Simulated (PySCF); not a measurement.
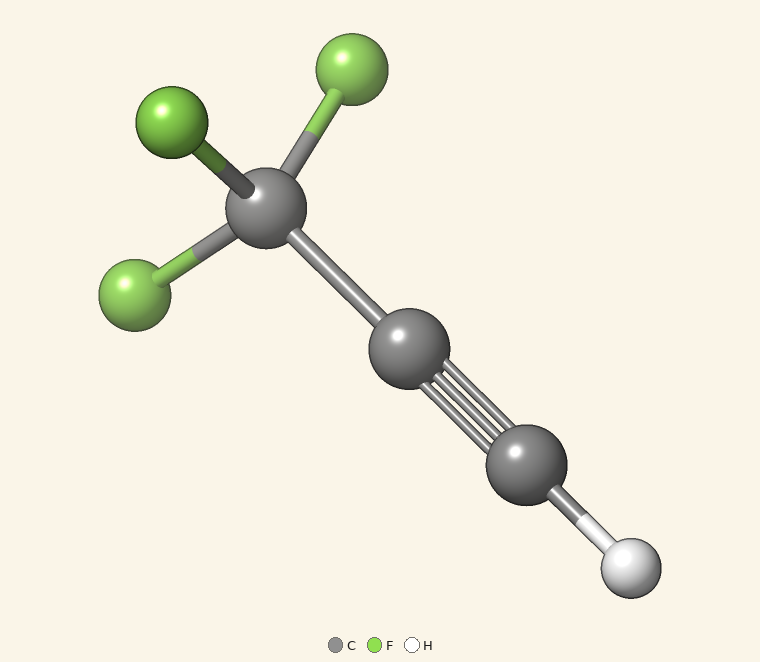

A ball-and-stick model of a molecule. Multiple sticks mark multiple bonds (one Kekulé form).

The computed structure is the end point of a PBE0-D3(BJ)/def2-SVP optimisation. No frequency run is at hand to confirm it as a minimum.

### Count the atoms of each element.

C₃HF₃, 7 atoms: 3 carbon, 1 hydrogen and 3 fluorine.

### What is the point group of this geometry?

C3v.

### Describe its rings.

It has no ring.

### How many atoms are distinct by symmetry?

5: 1 C, 1 C, 1 C, 3 F, 1 H.

### Name functional groups in it.

Among them: alkyne, C–F bond.

Time and hardware: the PBE0-D3(BJ)/def2-SVP geometry optimisation behind this (7 atoms in its input) needed 18 s on one thread (processor not recorded).
